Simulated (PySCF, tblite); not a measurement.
# C₂H₃N: changes of charge

What do calculations give for the changes of charge of C₂H₃N (`C1=NC1`)?

Programs: tblite 0.8.0 and PySCF 2.14.0, with routines of our own; each step states its level. All values are computed. Atoms count from 0.

## (1) The system as given

6 atoms, charge 0, multiplicity 1; geometry from: start built from the parent or by distance geometry.

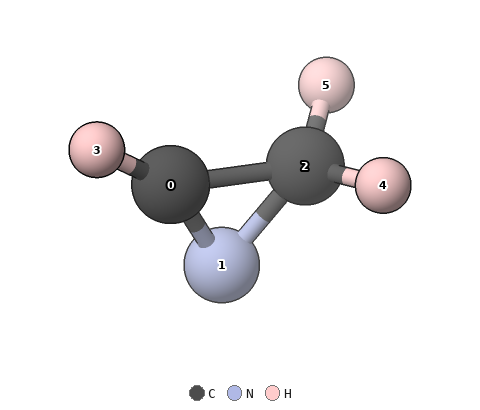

The starting geometry (carbon dark grey, nitrogen light blue, hydrogen pink).

## (2) Geometry optimisation with GFN2-xTB

Job settings and geometry (Å):

```
{"job": {"kind": "relax", "xc": "GFN2-xTB", "basis": "xTB"}, "charge": 0, "multiplicity": 1}
C      0.889000    -0.072100     0.027200
N      0.209300    -0.899000    -0.727900
C     -0.613100     0.019300    -0.039200
H      1.785400     0.357600     0.429400
H     -1.059200     0.870300    -0.587500
H     -1.205100    -0.272100     0.854900
```

The run is started by

```console
> OMP_NUM_THREADS=1 python redox_run.py task.json out
```

This one command runs all jobs of the session in turn.

Output:

```text
step      E/eV     max force
  0    -234.58738    3.825
  1    -234.76901    3.341
  2    -234.86210    1.083
  3    -234.88677    0.544
  4    -234.89187    0.175
  5    -234.89306    0.171
  6    -234.89659    0.107
  7    -234.89705    0.068
  8    -234.89741    0.046
  9    -234.89758    0.044
 10    -234.89771    0.041
 11    -234.89778    0.025
 12    -234.89780    0.012
 13    -234.89781    0.006
```

Along the way:

```csv
step,energy from step 0 (eV),largest force (eV/Å)
0,0.0000,3.8247
1,-0.1816,3.3410
2,-0.2747,1.0834
3,-0.2994,0.5443
4,-0.3045,0.1753
5,-0.3057,0.1705
6,-0.3092,0.1073
7,-0.3097,0.0684
8,-0.3100,0.0461
9,-0.3102,0.0442
10,-0.3103,0.0407
11,-0.3104,0.0249
12,-0.3104,0.0120
13,-0.3104,0.0063
```

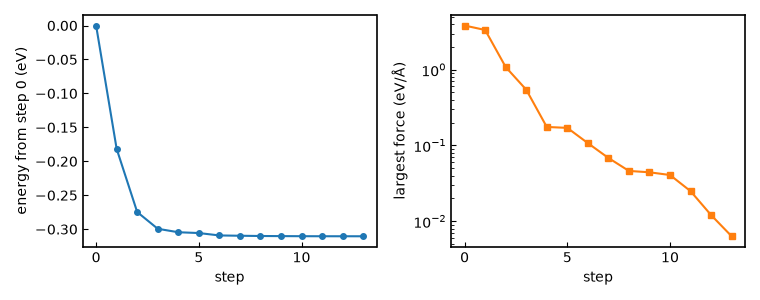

Energy and largest force along the relaxation.

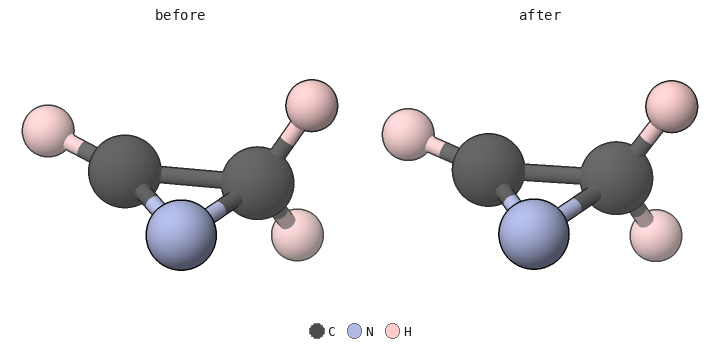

The geometry before (left) and after (right).

Distances of close pairs at the start and the end, largest changes first:

```csv
bond,before (Å),after (Å),change (Å)
N1–C2,1.412,1.500,+0.088
C0–N1,1.310,1.249,-0.060
C0–C2,1.506,1.451,-0.056
C2–H5,1.111,1.082,-0.030
C2–H4,1.106,1.082,-0.025
C0–H3,1.072,1.063,-0.010
```

The next job starts from the end point, and lists it.

## (3) Infrared spectrum with GFN2-xTB

Job settings and geometry (Å):

```
{"job": {"kind": "ir", "xc": "GFN2-xTB", "basis": "xTB"}, "charge": 0, "multiplicity": 1}
C      0.837196    -0.050717     0.027078
N      0.278761    -0.896747    -0.703352
C     -0.606983     0.084378     0.005871
H      1.769396     0.304141     0.393513
H     -1.072078     0.854364    -0.594956
H     -1.200047    -0.291438     0.828696
```

Output:

```text
mode    cm-1     km/mol
  1     748.7      3.77
  2     858.5      8.97
  3     923.3      9.32
  4     986.4      0.40
  5     993.6     21.82
  6    1063.3      8.15
  7    1242.1      6.73
  8    1459.4      0.03
  9    1799.0     38.55
 10    3057.6     34.68
 11    3058.6     32.59
 12    3232.8      8.27
ZPE 116.177  H(298)-E 126.969  G(298)-E 53.743 kJ/mol  S 245.60 J/(mol K)
```

The strongest bands and the atoms that carry them (share of the mass-weighted mode):

```csv
cm⁻¹,km/mol,atoms
858,9.0,"H3 31 %, N1 30 %, C2 22 %, C0 14 %"
923,9.3,"H3 57 %, N1 20 %, C0 11 %, C2 11 %"
994,21.8,"H4 40 %, H5 38 %, C2 17 %"
1063,8.2,"H5 38 %, H4 38 %, C2 19 %"
1799,38.5,"N1 45 %, C0 44 %"
3058,34.7,H4 92 %
3059,32.6,H5 93 %
3233,8.3,H3 90 %
```

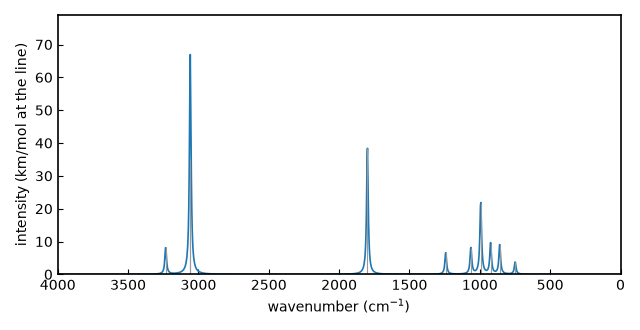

The infrared spectrum from these modes, unscaled. Lines are broadened to a width of 14 cm⁻¹ (Lorentzian).

## (4) Optimising the geometry at PBE0-D3(BJ)/ma-def2-SVP

The job, as its differences from that of step 3:

```diff
@@ -1,2 +1,2 @@
-{"job": {"kind": "ir", "xc": "GFN2-xTB", "basis": "xTB"}, "charge": 0, "multiplicity": 1}
+{"job": {"xc": "PBE0", "basis": "ma-def2-SVP", "d3": "d3bj", "grid": 1, "kind": "geom"}, "charge": 0, "multiplicity": 1}
 C      0.837196    -0.050717     0.027078
```

Output:

```text
step   0  E = -132.42861297  max force = 0.027156
step   1  E = -132.43034048  max force = 0.008058
step   2  E = -132.43042638  max force = 0.000438
step   3  E = -132.43042725  max force = 0.000110
optimisation converged
```

Run time: 4 s. Hardware: 1 thread of Arm Neoverse V1, shared host.

The steps of the relaxation:

```csv
step,energy from step 0 (eV),largest force component (eV/Å)
0,0.0000,1.3964
1,-0.0470,0.4144
2,-0.0493,0.0225
3,-0.0494,0.0057
```

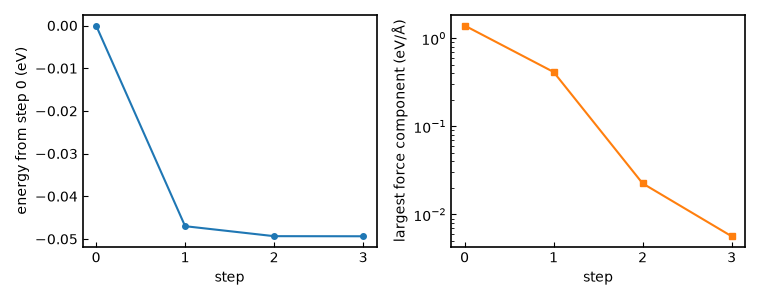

Energy and force, step by step.

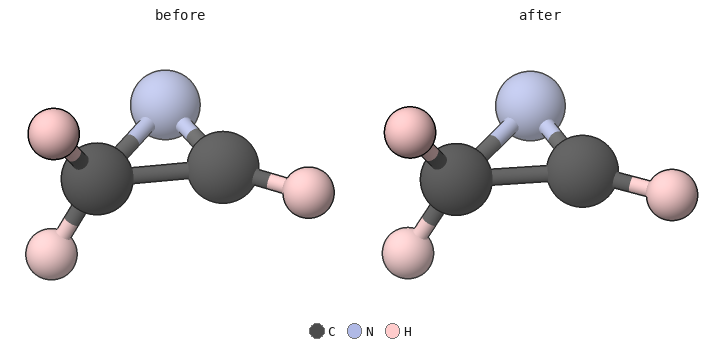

Before and after, at one scale.

Distances of close pairs at the start and the end, largest changes first:

```csv
bond,before (Å),after (Å),change (Å)
C0–H3,1.063,1.093,+0.030
N1–C2,1.500,1.518,+0.017
C2–H5,1.082,1.097,+0.016
C2–H4,1.082,1.097,+0.015
C0–C2,1.451,1.447,-0.004
C0–N1,1.249,1.250,+0.001
```

The next job starts from the end point, and lists it.

```csv
at the end point,value
point group (found at 0.08 Å tolerance),Cs
"rotational constants (GHz, main isotopes)","35.947, 22.669, 15.365"
dipole moment (D),2.26
```

## (5) Harmonic vibrations (C2H3N): PBE0-D3(BJ)/ma-def2-SVP

Job settings and geometry (Å):

```
{"job": {"xc": "PBE0", "basis": "ma-def2-SVP", "d3": "d3bj", "grid": 2, "kind": "hessian"}, "charge": 0, "multiplicity": 1}
C      0.826530    -0.008464     0.058005
N      0.335184    -0.875839    -0.696517
C     -0.616800     0.077786     0.001442
H      1.806401     0.319458     0.413194
H     -1.110589     0.830230    -0.626171
H     -1.236433    -0.341282     0.804229
```

Output:

```text
coarse grid: 5096 points
cycle   1  E = -132.3978514420  dE =  3.834e-01  |g| = 2.338e-01  |ddm| = 2.620e+00
cycle   2  E = -132.3666372116  dE =  3.121e-02  |g| = 4.518e-01  |ddm| = 9.513e-01
cycle   3  E = -132.4137434093  dE = -4.711e-02  |g| = 4.126e-02  |ddm| = 4.905e-01
cycle   4  E = -132.4140110929  dE = -2.677e-04  |g| = 2.529e-02  |ddm| = 5.945e-02
cycle   5  E = -132.4141603897  dE = -1.493e-04  |g| = 4.164e-03  |ddm| = 3.070e-02
cycle   6  E = -132.4141641822  dE = -3.793e-06  |g| = 1.324e-03  |ddm| = 7.062e-03
final grid: 49528 points
cycle   7  E = -132.4304301191  dE = -7.725e-06  |g| = 3.760e-03  |ddm| = 1.333e-02
cycle   8  E = -132.4304276839  dE =  2.435e-06  |g| = 5.019e-03  |ddm| = 8.361e-03
cycle   9  E = -132.4304335607  dE = -5.877e-06  |g| = 1.205e-03  |ddm| = 5.339e-03
cycle  10  E = -132.4304338887  dE = -3.279e-07  |g| = 1.621e-04  |ddm| = 1.187e-03
cycle  11  E = -132.4304338938  dE = -5.172e-09  |g| = 5.777e-05  |ddm| = 2.457e-04
cycle  12  E = -132.4304338947  dE = -8.407e-10  |g| = 8.896e-06  |ddm| = 6.953e-05
cycle  13  E = -132.4304338947  dE = -1.739e-11  |g| = 1.120e-06  |ddm| = 1.132e-05
converged SCF energy = -132.4304338947

mode    cm-1
  1     778.7
  2     798.6
  3     997.1
  4    1023.9
  5    1052.8
  6    1116.8
  7    1304.2
  8    1497.1
  9    1807.2
 10    3107.3
 11    3206.2
 12    3249.7
ZPE 119.265  H(298)-E 129.982  G(298)-E 56.810 kJ/mol  S 245.42 J/(mol K)
```

It took 21 s on 1 thread of Arm Neoverse V1, shared host; peak memory 0.86 GiB.

Zero-point energy 119.27 kJ/mol (xTB gave 116.18).

## (6) Single point (C₂H₃N): wB97X-D3(BJ)/ma-def2-TZVP

Geometry: PBE0-D3(BJ)/ma-def2-SVP.

Job settings and geometry (Å):

```
{"job": {"kind": "sp", "xc": "wB97X", "basis": "ma-def2-TZVP", "d3": "d3bj", "grid": 2}, "charge": 0, "multiplicity": 1}
C      0.826530    -0.008464     0.058005
N      0.335184    -0.875839    -0.696517
C     -0.616800     0.077786     0.001442
H      1.806401     0.319458     0.413194
H     -1.110589     0.830230    -0.626171
H     -1.236433    -0.341282     0.804229
```

Output:

```text
coarse grid: 5096 points
cycle   1  E = -132.7604134117  dE =  4.889e-01  |g| = 3.450e-01  |ddm| = 1.787e+00
cycle   2  E = -132.7554376299  dE =  4.976e-03  |g| = 4.379e-01  |ddm| = 6.108e-01
cycle   3  E = -132.7932498084  dE = -3.781e-02  |g| = 3.038e-02  |ddm| = 2.835e-01
cycle   4  E = -132.7935114497  dE = -2.616e-04  |g| = 1.290e-02  |ddm| = 4.938e-02
cycle   5  E = -132.7935636377  dE = -5.219e-05  |g| = 4.457e-03  |ddm| = 2.098e-02
cycle   6  E = -132.7935715633  dE = -7.926e-06  |g| = 1.475e-03  |ddm| = 7.276e-03
final grid: 49528 points
cycle   7  E = -132.7838630314  dE = -1.932e-05  |g| = 2.097e-03  |ddm| = 2.316e-02
cycle   8  E = -132.7838636408  dE = -6.094e-07  |g| = 1.640e-03  |ddm| = 2.716e-03
cycle   9  E = -132.7838642022  dE = -5.613e-07  |g| = 3.392e-04  |ddm| = 1.129e-03
cycle  10  E = -132.7838642335  dE = -3.132e-08  |g| = 2.352e-04  |ddm| = 3.515e-04
cycle  11  E = -132.7838642477  dE = -1.426e-08  |g| = 3.915e-05  |ddm| = 2.543e-04
cycle  12  E = -132.7838642491  dE = -1.401e-09  |g| = 2.670e-05  |ddm| = 9.159e-05
converged SCF energy = -132.7838642491
```

It took 2.1 s on 1 thread of Arm Neoverse V1, shared host.

## (7) Single point (C₂H₃N+ (doublet)): wB97X-D3(BJ)/ma-def2-TZVP

Geometry: PBE0-D3(BJ)/ma-def2-SVP, that of another charge or spin state.

Job settings and geometry (Å):

```
{"job": {"kind": "sp", "xc": "wB97X", "basis": "ma-def2-TZVP", "d3": "d3bj", "grid": 2}, "charge": 1, "multiplicity": 2}
C      0.826530    -0.008464     0.058005
N      0.335184    -0.875839    -0.696517
C     -0.616800     0.077786     0.001442
H      1.806401     0.319458     0.413194
H     -1.110589     0.830230    -0.626171
H     -1.236433    -0.341282     0.804229
```

Output:

```text
final grid: 49528 points
cycle   1  E = -132.3910842009  dE = -1.537e-10  |g| = 1.740e-05  |ddm| = 2.005e-05
converged SCF energy = -132.3910842009
```

It took 10 s on 1 thread of Arm Neoverse V1, shared host; peak memory 0.48 GiB.

## (8) Geometry optimisation with GFN2-xTB

This step treats C₂H₃N+ (doublet), labelled `C1=[N+]C1` (the label fixes atoms and charge, not where charge and spin sit).

Job settings and geometry (Å):

```
{"job": {"kind": "relax", "xc": "GFN2-xTB", "basis": "xTB"}, "charge": 1, "multiplicity": 2}
C      0.842800    -0.014600     0.052700
N      0.324500    -0.867200    -0.719500
C     -0.599400     0.070200     0.004600
H      1.803900     0.334100     0.392600
H     -1.113800     0.826400    -0.614800
H     -1.247400    -0.343000     0.795500
```

Output:

```text
step      E/eV     max force
  0    -219.36124    2.319
  1    -219.48756    1.885
  2    -219.56351    3.929
  3    -219.70939    1.133
  4    -219.72395    1.467
  5    -219.73874    0.325
  6    -219.74158    0.100
  7    -219.74216    0.084
  8    -219.74249    0.058
  9    -219.74277    0.050
 10    -219.74305    0.056
 11    -219.74322    0.043
 12    -219.74331    0.031
 13    -219.74338    0.037
 14    -219.74346    0.037
 15    -219.74350    0.020
 16    -219.74351    0.007
```

Hardware: 1 thread of Arm Neoverse V1, shared host.

Relaxation path:

```csv
step,energy from step 0 (eV),largest force (eV/Å)
0,0.0000,2.3189
1,-0.1263,1.8855
2,-0.2023,3.9294
3,-0.3482,1.1333
4,-0.3627,1.4671
5,-0.3775,0.3252
6,-0.3803,0.1000
7,-0.3809,0.0838
8,-0.3812,0.0578
9,-0.3815,0.0497
10,-0.3818,0.0555
11,-0.3820,0.0425
12,-0.3821,0.0312
13,-0.3821,0.0372
14,-0.3822,0.0373
15,-0.3823,0.0203
16,-0.3823,0.0071
```

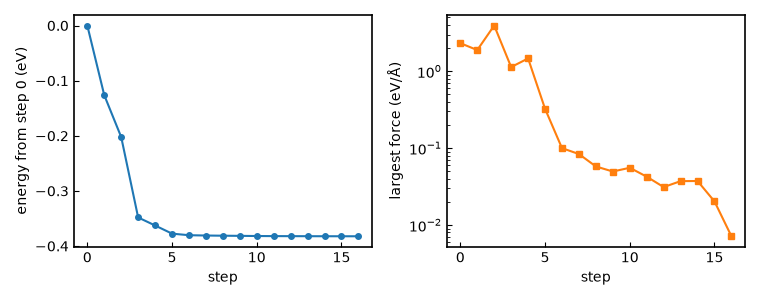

Energy and largest force along the relaxation.

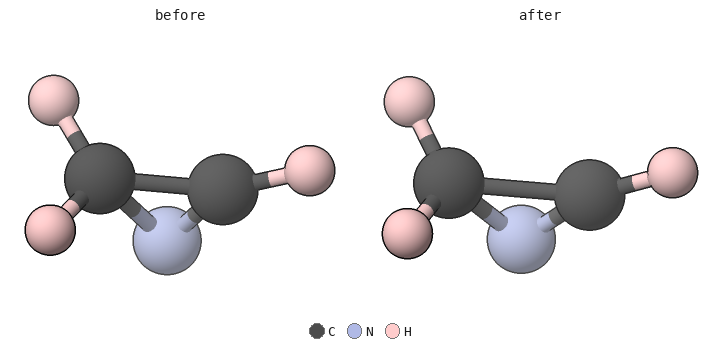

The geometry before (left) and after (right).

Close pairs (by a distance rule), those that changed most:

```csv
bond,before (Å),after (Å),change (Å)
C0–C2,1.445,1.653,+0.207
N1–C2,1.502,1.413,-0.089
C0–N1,1.262,1.212,-0.050
C2–H4,1.105,1.088,-0.016
C2–H5,1.103,1.088,-0.014
C0–H3,1.077,1.074,-0.004
```

The final coordinates are the input of the step that follows.

## (9) Vibrational analysis with GFN2-xTB

Job settings and geometry (Å):

```
{"job": {"kind": "ir", "xc": "GFN2-xTB", "basis": "xTB"}, "charge": 1, "multiplicity": 2}
C      0.957507    -0.058450     0.011869
N      0.273820    -0.802149    -0.657107
C     -0.691905     0.029579    -0.046810
H      1.860450     0.351256     0.424264
H     -1.136041     0.837585    -0.625159
H     -1.253294    -0.351951     0.803976
```

Output:

```text
mode    cm-1     km/mol
  1     459.1      1.45
  2     556.3      1.57
  3     742.6     56.65
  4     749.5     40.78
  5     970.3     59.83
  6    1016.3      2.44
  7    1133.2     12.83
  8    1358.2     22.41
  9    1897.0     14.97
 10    2990.5     49.80
 11    3025.9     46.02
 12    3121.9    184.81
ZPE 107.789  H(298)-E 119.648  G(298)-E 43.125 kJ/mol  S 256.66 J/(mol K)
```

The strongest bands and the atoms that carry them (share of the mass-weighted mode):

```csv
cm⁻¹,km/mol,atoms
743,56.6,"H3 78 %, C0 20 %"
750,40.8,"H3 77 %, C0 20 %"
970,59.8,"H4 39 %, H5 39 %, C2 20 %"
1358,22.4,"H5 45 %, H4 45 %, C2 10 %"
1897,15.0,"N1 46 %, C0 44 %"
2990,49.8,"H4 48 %, H5 47 %"
3026,46.0,"H5 45 %, H4 44 %, C2 11 %"
3122,184.8,"H3 87 %, C0 12 %"
```

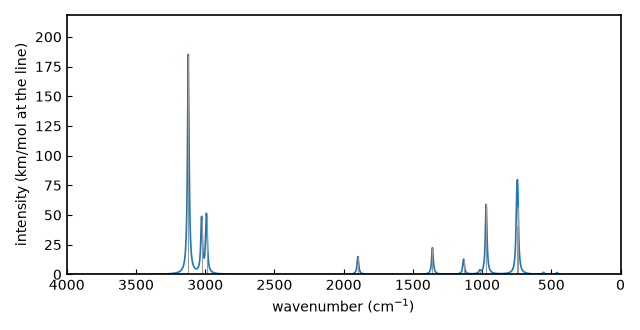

The infrared spectrum from these modes, unscaled. Lines are broadened to a width of 14 cm⁻¹ (Lorentzian).

## (10) Geometry optimisation at PBE0-D3(BJ)/ma-def2-SVP

This step treats C₂H₃N+ (doublet), labelled `C1=[N+]C1` (the label fixes atoms and charge, not where charge and spin sit).

The job, as its differences from that of step 9:

```diff
@@ -1,2 +1,2 @@
-{"job": {"kind": "ir", "xc": "GFN2-xTB", "basis": "xTB"}, "charge": 1, "multiplicity": 2}
+{"job": {"xc": "PBE0", "basis": "ma-def2-SVP", "d3": "d3bj", "grid": 1, "kind": "geom"}, "charge": 1, "multiplicity": 2}
 C      0.957507    -0.058450     0.011869
```

Output:

```text
step   0  E = -132.05878017  max force = 0.015075
step   1  E = -132.06010684  max force = 0.004042
step   2  E = -132.06013787  max force = 0.000364
step   3  E = -132.06013867  max force = 0.000168
optimisation converged
```

Wall time 5.8 s (1 thread of Arm Neoverse V1, shared host).

Relaxation path:

```csv
step,energy from step 0 (eV),largest force component (eV/Å)
0,0.0000,0.7752
1,-0.0361,0.2078
2,-0.0369,0.0187
3,-0.0370,0.0086
```

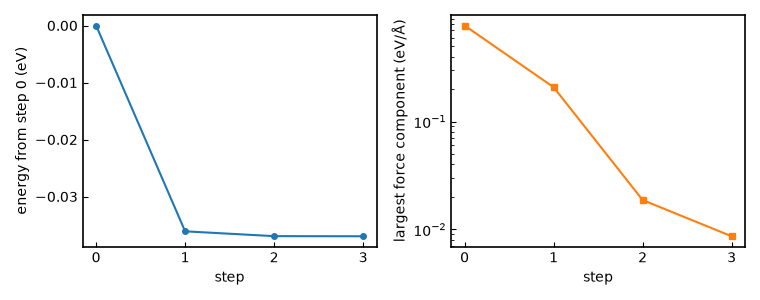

Energy and force, step by step.

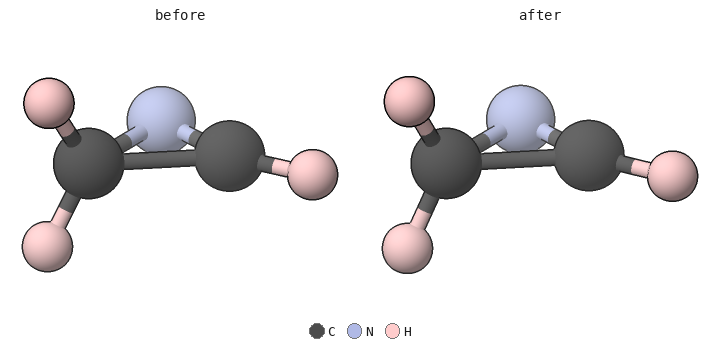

The geometry before (left) and after (right).

Distances of close pairs at the start and the end, largest changes first:

```csv
bond,before (Å),after (Å),change (Å)
N1–C2,1.413,1.444,+0.030
C0–H3,1.074,1.099,+0.025
C0–C2,1.653,1.677,+0.024
C2–H4,1.088,1.097,+0.009
C2–H5,1.088,1.097,+0.008
C0–N1,1.212,1.209,-0.003
```

The next job starts from the end point, and lists it.

```csv
at the end point,value
point group (found at 0.08 Å tolerance),Cs
"rotational constants (GHz, main isotopes)","40.477, 19.559, 14.590"
⟨S²⟩,0.755
```

## (11) Harmonic vibrations (C2H3N+ (doublet), C1=[N+]C1): PBE0-D3(BJ)/ma-def2-SVP

Job settings and geometry (Å):

```
{"job": {"xc": "PBE0", "basis": "ma-def2-SVP", "d3": "d3bj", "grid": 2, "kind": "hessian"}, "charge": 1, "multiplicity": 2}
C      0.958549    -0.075677     0.001926
N      0.277042    -0.810596    -0.673645
C     -0.713944     0.033438    -0.049748
H      1.864382     0.361016     0.444669
H     -1.123526     0.862550    -0.639817
H     -1.247461    -0.362616     0.822966
```

Output:

```text
coarse grid: 5096 points
cycle   1  E = -132.0029415136  dE =  7.279e-01  |g| = 2.476e-01  |ddm| = 1.793e+00
cycle   2  E = -131.9858792741  dE =  1.706e-02  |g| = 3.539e-01  |ddm| = 5.783e-01
cycle   3  E = -132.0376355562  dE = -5.176e-02  |g| = 1.161e-01  |ddm| = 3.395e-01
cycle   4  E = -132.0434693919  dE = -5.834e-03  |g| = 2.092e-02  |ddm| = 1.046e-01
cycle   5  E = -132.0436986709  dE = -2.293e-04  |g| = 2.558e-03  |ddm| = 2.708e-02
cycle   6  E = -132.0437099750  dE = -1.130e-05  |g| = 1.230e-03  |ddm| = 6.187e-03
cycle   7  E = -132.0437133518  dE = -3.377e-06  |g| = 5.561e-04  |ddm| = 3.660e-03
final grid: 49528 points
cycle   8  E = -132.0601441979  dE = -1.024e-05  |g| = 2.383e-03  |ddm| = 9.007e-03
cycle   9  E = -132.0601447600  dE = -5.621e-07  |g| = 2.376e-03  |ddm| = 4.618e-03
cycle  10  E = -132.0601474071  dE = -2.647e-06  |g| = 7.961e-04  |ddm| = 2.382e-03
cycle  11  E = -132.0601477265  dE = -3.193e-07  |g| = 2.165e-04  |ddm| = 7.026e-04
cycle  12  E = -132.0601478136  dE = -8.708e-08  |g| = 1.692e-04  |ddm| = 4.361e-04
cycle  13  E = -132.0601478911  dE = -7.754e-08  |g| = 6.804e-05  |ddm| = 5.483e-04
cycle  14  E = -132.0601479113  dE = -2.024e-08  |g| = 1.210e-05  |ddm| = 4.063e-04
cycle  15  E = -132.0601479117  dE = -3.845e-10  |g| = 3.228e-06  |ddm| = 5.098e-05
cycle  16  E = -132.0601479117  dE = -2.694e-11  |g| = 1.451e-06  |ddm| = 1.223e-05
converged SCF energy = -132.0601479117

mode    cm-1
  1     538.5
  2     540.2
  3     776.3
  4     833.1
  5    1009.5
  6    1050.1
  7    1112.3
  8    1464.9
  9    1937.2
 10    3139.8
 11    3257.2
 12    3296.0
ZPE 113.376  H(298)-E 124.983  G(298)-E 48.750 kJ/mol  S 255.69 J/(mol K)
```

Wall time 42 s (1 thread of Arm Neoverse V1, shared host); peak memory 0.97 GiB.

Zero-point energy 113.38 kJ/mol (xTB gave 107.79).

(Part 1 of 3 ends here.)
